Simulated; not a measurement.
## Run report: SnH$_{2}$O$_{2}$, geometry relaxation

- system: SnH$_{2}$O$_{2}$
- method: B3LYP/def2-SVP, RKS, core potentials def2-SVP

Figures and captions count atoms from 1; the log counts them from 0 in places.

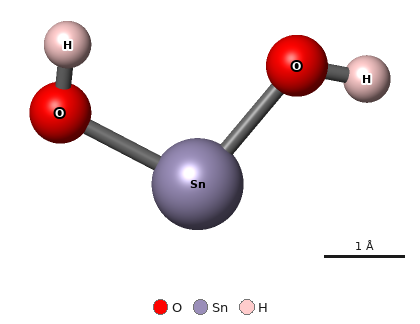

**Figure 1.** The structure as given in the input (ball-and-stick view, seen at a tilt). Sticks mark near contacts.

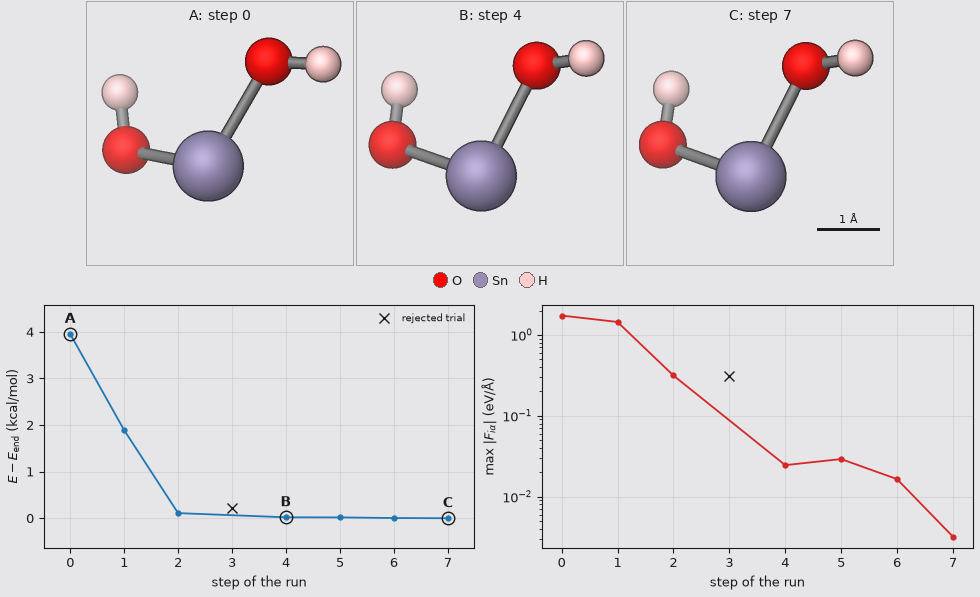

**Figure 2.** Frames of the relaxation (ball-and-stick view, seen at a tilt) above the curves, on which the letters mark them (the first geometry is step 0 here and step 1 in the log).

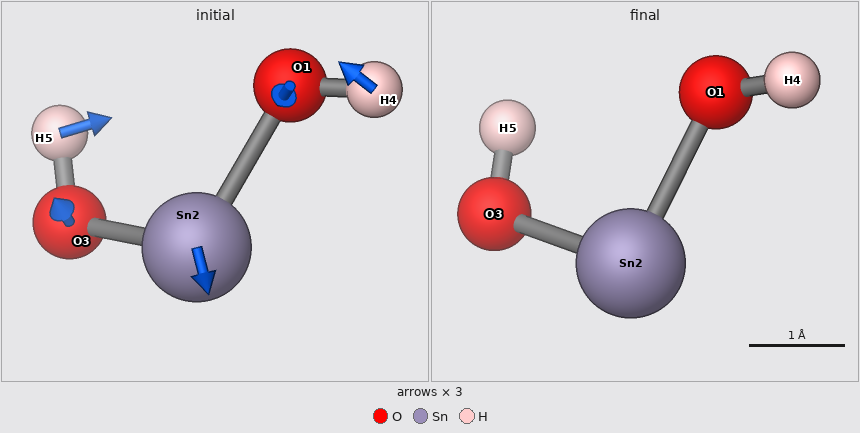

**Figure 3.** Before (left) and after (right) the relaxation, at one scale (ball-and-stick view, seen at a tilt). The blue arrows give the displacements, magnified 3 times. Over 7 geometry steps the energy falls by 3.95 kcal/mol. The largest force component goes from 1.7 to 0.0032 eV/Å. The line search rejected the trial step at point 3 (counted from 0) and went back. The atom that moves furthest after the best rigid fit is H5 (0.19 Å). By element the largest moves are H 0.19 Å, Sn 0.18 Å, O 0.16 Å. Distances before and after: O1–Sn2 1.969 → 2.020 Å, Sn2–O3 1.960 → 2.001 Å, O1–H4 0.962 → 0.968 Å. Among the angles that change: O1–Sn2–O3 101.9° → 91.5°. (Atoms are counted from 1 in the order of the input.)

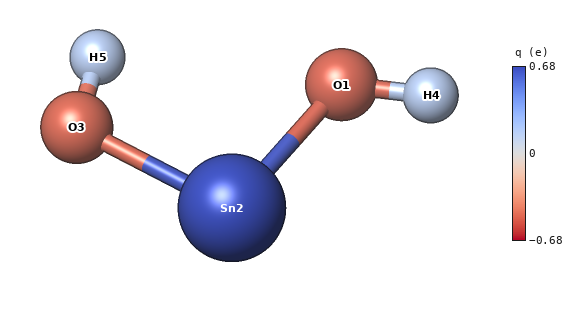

**Figure 4.** Mulliken charges, as the colour of each atom (ball-and-stick view, seen at an oblique angle; atoms are numbered from 1 in the order of the input). By element: O −0.51 to −0.49, Sn +0.65 and H +0.17 to +0.18 e.

The input and output of the run follow.

## Input
```yaml
crystal:
  periodic: [false, false, false]
  atoms:
    - {symbol: O, position_ang: [-0.447400, 1.400500, -0.158300]}
    - {symbol: Sn, position_ang: [0.371800, -0.318200, -0.659700]}
    - {symbol: O, position_ang: [1.256500, -0.847900, 1.007700]}
    - {symbol: H, position_ang: [-1.182700, 1.666400, -0.718500]}
    - {symbol: H, position_ang: [1.372100, -0.087800, 1.589200]}
basis:
  gaussian:
    orbitals: def2-SVP
hamiltonian:
  xc: {name: B3LYP}
relax: {}
```

Command:
```bash
dft run job.yaml --threads 1 --pin off --max-ram 3480MiB --events-out events.jsonl --progress --plain --runs-dir runs
```

## Log
```
The last accepted step is kept in runs//last_step.txt (removed where the run ends without a failure and the disk answers)
Functional definition: B3LYP
  name "B3LYP"
  parameter a0 = 0.2
  parameter ax = 0.72
  parameter ac = 0.81
  exchange = (1 - a0 - ax)*slater_x + ax*b88_x + a0*exact_x
  correlation = (1 - ac)*vwn_rpa_c + ac*lyp_c
765 factors; integrals over basis functions are off by at most 2.3e-4 eV
mean field evaluation 1: about -9946.3470 eV, gradient 7.8e1 eV
mean field evaluation 2: about -9882.7362 eV, gradient 1.8e2 eV
mean field evaluation 4: about -9957.5709 eV, gradient 7.1e0 eV
mean field evaluation 8: about -9957.6978 eV, gradient 1.2e-1 eV
mean field evaluation 16: about -9957.6979 eV, gradient 8.4e-6 eV
mean field -9957.69787176 eV, -365.9386472173 hartree, gradient 8.4e-6 eV, S^2 0.000000; 0 other end points of the search recorded, 0 dependent functions left out
the calculation of the forces begins
reference -9957.69806656 eV, -365.9386543759 hartree; 20, 20 occupied and 44, 44 virtual orbitals, 765 factors
relax step   1: F+E_penalty+E_count = -9957.69787176 eV  Δ(F+E_penalty+E_count) = +0.000e0 eV  max|allowed force component| = 1.734e0 eV/Å  Δτ_max = 0.0000 Å  (26 SCF iters, accepted)
these checks for a lower state are left out or cut short: starts, cluster_reference, orbital_swaps, neighbouring_geometries, increment
765 factors; integrals over basis functions are off by at most 2.8e-4 eV
mean field -9957.78735848 eV, -365.9419357934 hartree, gradient 4.8e-6 eV, S^2 0.000000; 0 other end points of the search recorded, 0 dependent functions left out
the calculation of the forces begins
reference -9957.78755903 eV, -365.9419431634 hartree; 20, 20 occupied and 44, 44 virtual orbitals, 765 factors
relax step   2: F+E_penalty+E_count = -9957.78735848 eV  Δ(F+E_penalty+E_count) = -8.949e-2 eV  max|allowed force component| = 1.444e0 eV/Å  Δτ_max = 0.1902 Å  (34 SCF iters, accepted)
these checks for a lower state are left out or cut short: starts, cluster_reference, orbital_swaps, neighbouring_geometries, increment
765 factors; integrals over basis functions are off by at most 2.5e-4 eV
mean field -9957.86459931 eV, -365.9447743416 hartree, gradient 6.2e-6 eV, S^2 0.000000; 0 other end points of the search recorded, 0 dependent functions left out
the calculation of the forces begins
reference -9957.86479650 eV, -365.9447815884 hartree; 20, 20 occupied and 44, 44 virtual orbitals, 765 factors
relax step   3: F+E_penalty+E_count = -9957.86459931 eV  Δ(F+E_penalty+E_count) = -7.724e-2 eV  max|allowed force component| = 3.147e-1 eV/Å  Δτ_max = 0.0573 Å  (30 SCF iters, accepted)
these checks for a lower state are left out or cut short: starts, cluster_reference, orbital_swaps, neighbouring_geometries, increment
765 factors; integrals over basis functions are off by at most 2.4e-4 eV
mean field evaluation 32: about -9957.7460 eV, gradient 5.5e0 eV
mean field -9957.85980729 eV, -365.9445982380 hartree, gradient 2.2e-5 eV, S^2 0.000000; 0 other end points of the search recorded, 0 dependent functions left out
the calculation of the forces begins
reference -9957.86000355 eV, -365.9446054507 hartree; 20, 20 occupied and 44, 44 virtual orbitals, 765 factors
relax step   4: F+E_penalty+E_count = -9957.85980729 eV  Δ(F+E_penalty+E_count) = +4.792e-3 eV  max|allowed force component| = 3.102e-1 eV/Å  Δτ_max = 0.0608 Å  (29 SCF iters, rejected (line search))
these checks for a lower state are left out or cut short: starts, cluster_reference, orbital_swaps, neighbouring_geometries, increment
765 factors; integrals over basis functions are off by at most 2.5e-4 eV
mean field -9957.86849030 eV, -365.9449173327 hartree, gradient 5.1e-6 eV, S^2 0.000000; 0 other end points of the search recorded, 0 dependent functions left out
the calculation of the forces begins
reference -9957.86868725 eV, -365.9449245706 hartree; 20, 20 occupied and 44, 44 virtual orbitals, 765 factors
relax step   5: F+E_penalty+E_count = -9957.86849030 eV  Δ(F+E_penalty+E_count) = -3.891e-3 eV  max|allowed force component| = 2.452e-2 eV/Å  Δτ_max = 0.0225 Å  (30 SCF iters, accepted)
these checks for a lower state are left out or cut short: starts, cluster_reference, orbital_swaps, neighbouring_geometries, increment
765 factors; integrals over basis functions are off by at most 2.5e-4 eV
mean field -9957.86858549 eV, -365.9449208309 hartree, gradient 4.8e-6 eV, S^2 0.000000; 0 other end points of the search recorded, 0 dependent functions left out
the calculation of the forces begins
reference -9957.86878242 eV, -365.9449280682 hartree; 20, 20 occupied and 44, 44 virtual orbitals, 765 factors
relax step   6: F+E_penalty+E_count = -9957.86858549 eV  Δ(F+E_penalty+E_count) = -9.519e-5 eV  max|allowed force component| = 2.916e-2 eV/Å  Δτ_max = 0.0099 Å  (31 SCF iters, accepted)
these checks for a lower state are left out or cut short: starts, cluster_reference, orbital_swaps, neighbouring_geometries, increment
765 factors; integrals over basis functions are off by at most 2.5e-4 eV
mean field -9957.86917193 eV, -365.9449423822 hartree, gradient 4.5e-6 eV, S^2 0.000000; 0 other end points of the search recorded, 0 dependent functions left out
the calculation of the forces begins
reference -9957.86936881 eV, -365.9449496175 hartree; 20, 20 occupied and 44, 44 virtual orbitals, 765 factors
relax step   7: F+E_penalty+E_count = -9957.86917193 eV  Δ(F+E_penalty+E_count) = -5.864e-4 eV  max|allowed force component| = 1.648e-2 eV/Å  Δτ_max = 0.0176 Å  (32 SCF iters, accepted)
these checks for a lower state are left out or cut short: starts, cluster_reference, orbital_swaps, neighbouring_geometries, increment
765 factors; integrals over basis functions are off by at most 2.4e-4 eV
mean field evaluation 64: about -9957.8694 eV, gradient 3.0e-4 eV
mean field -9957.86936362 eV, -365.9449494269 hartree, gradient 5.1e-6 eV, S^2 0.000000; 0 other end points of the search recorded, 0 dependent functions left out
the calculation of the forces begins
reference -9957.86956048 eV, -365.9449566612 hartree; 20, 20 occupied and 44, 44 virtual orbitals, 765 factors
relax step   8: F+E_penalty+E_count = -9957.86936362 eV  Δ(F+E_penalty+E_count) = -1.917e-4 eV  max|allowed force component| = 3.202e-3 eV/Å  Δτ_max = 0.0158 Å  (30 SCF iters, accepted)
765 factors; integrals over basis functions are off by at most 2.4e-4 eV
mean field -9957.86936362 eV, -365.9449494269 hartree, gradient 5.1e-6 eV, S^2 0.000000; 1 other end points of the search recorded, 0 dependent functions left out
the calculation of the forces begins
reference -9957.86956048 eV, -365.9449566612 hartree; 20, 20 occupied and 44, 44 virtual orbitals, 765 factors
Total energy: -9957.86956048 eV, -365.9449566612 hartree
Atom 0 at    -0.446425     1.277456    -0.058791 Å, force    -0.002839     0.003202    -0.001065 eV/Å
Atom 1 at     0.315469    -0.464464    -0.740842 Å, force    -0.000626    -0.001473    -0.002551 eV/Å
Atom 2 at     1.349988    -0.736080     0.950718 Å, force     0.002514    -0.001494     0.002108 eV/Å
Atom 3 at    -1.047478     1.739231    -0.660155 Å, force     0.002114    -0.001195     0.002015 eV/Å
Atom 4 at     1.198745    -0.003143     1.569470 Å, force    -0.001163     0.000960    -0.000506 eV/Å
Dipole moment:    -0.285675     0.101755    -0.433497 e Å
```

## Trajectory as extended XYZ (Å, eV, eV/Å), 8 frames, from step=1 to step=8
```
5
Properties=species:S:1:pos:R:3:forces:R:3 step=1 energy=-9957.69787
O    -0.4474    1.4005   -0.1583   -0.1315   0.7691   0.8098
Sn    0.3718   -0.3182   -0.6597   -0.2255  -1.1093  -1.7336
O     1.2565   -0.8479    1.0077    0.4651   0.0645   0.6324
H    -1.1827    1.6664   -0.7185   -0.1252   0.1643  -0.2223
H     1.3721   -0.0878    1.5892    0.0172   0.1113   0.5137
5
Properties=species:S:1:pos:R:3:forces:R:3 step=2 energy=-9957.78736
O    -0.4730    1.2655   -0.0290   -1.0405   0.8304  -1.4444
Sn    0.3011   -0.4615   -0.7628    0.2520   0.1151   0.6612
O     1.3544   -0.7472    0.9486   -0.3298   0.9478   0.4673
H    -1.0449    1.7585   -0.7033    1.0456  -0.9046   1.3163
H     1.2327   -0.0023    1.6068    0.0727  -0.9887  -1.0005
5
Properties=species:S:1:pos:R:3:forces:R:3 step=3 energy=-9957.86460
O    -0.4502    1.3048   -0.0639   -0.2978   0.1761  -0.3000
Sn    0.3137   -0.4416   -0.7340    0.0309  -0.0504   0.0352
O     1.3466   -0.7537    0.9553   -0.0326   0.1638   0.0629
H    -1.0717    1.7281   -0.6882    0.3015  -0.1626   0.3147
H     1.2319   -0.0246    1.5912   -0.0020  -0.1269  -0.1128
5
Properties=species:S:1:pos:R:3:forces:R:3 step=4 energy=-9957.85981 accepted=F
O    -0.4971    1.2729   -0.0525    0.2854  -0.1946   0.3102
Sn    0.2900   -0.4606   -0.7219    0.0254  -0.0127  -0.0815
O     1.3828   -0.7145    0.9315    0.0217  -0.2417  -0.0862
H    -1.0179    1.7549   -0.6972   -0.3054   0.2250  -0.2808
H     1.2125   -0.0397    1.6006   -0.0271   0.2239   0.1382
5
Properties=species:S:1:pos:R:3:forces:R:3 step=5 energy=-9957.86849
O    -0.4550    1.2891   -0.0706   -0.0069   0.0180   0.0223
Sn    0.3110   -0.4562   -0.7357    0.0167  -0.0142   0.0072
O     1.3545   -0.7384    0.9497   -0.0046  -0.0112  -0.0081
H    -1.0599    1.7421   -0.6752    0.0122  -0.0120   0.0032
H     1.2196   -0.0236    1.5922   -0.0174   0.0194  -0.0245
5
Properties=species:S:1:pos:R:3:forces:R:3 step=6 energy=-9957.86859
O    -0.4538    1.2889   -0.0687   -0.0002   0.0022   0.0110
Sn    0.3154   -0.4545   -0.7383    0.0020  -0.0055   0.0185
O     1.3465   -0.7429    0.9535    0.0138  -0.0083  -0.0221
H    -1.0606    1.7396   -0.6731    0.0136  -0.0055   0.0025
H     1.2229   -0.0181    1.5870   -0.0292   0.0171  -0.0099
5
Properties=species:S:1:pos:R:3:forces:R:3 step=7 energy=-9957.86917
O    -0.4498    1.2833   -0.0632   -0.0009   0.0005   0.0037
Sn    0.3153   -0.4594   -0.7398    0.0047  -0.0047   0.0145
O     1.3482   -0.7396    0.9522    0.0050  -0.0046  -0.0165
H    -1.0537    1.7388   -0.6665    0.0062  -0.0005   0.0022
H     1.2103   -0.0102    1.5777   -0.0150   0.0093  -0.0039
5
Properties=species:S:1:pos:R:3:forces:R:3 step=8 energy=-9957.86936
O    -0.4464    1.2775   -0.0588   -0.0028   0.0032  -0.0011
Sn    0.3155   -0.4645   -0.7408   -0.0006  -0.0015  -0.0026
O     1.3500   -0.7361    0.9507    0.0025  -0.0015   0.0021
H    -1.0475    1.7392   -0.6602    0.0021  -0.0012   0.0020
H     1.1987   -0.0031    1.5695   -0.0012   0.0010  -0.0005
```

## Summary

- outcome: converged
- total energy: −365.944957 hartree
- basis functions: 64
- largest force: 0.004 eV/Å
- SCF solution under orbital rotations: stable
- dipole moment: 2.54 D
- hardware: 1 thread of Arm Neoverse V2, 24 GiB of memory available, shared host
- wall time: 19 s
- peak memory: 0.12 GiB
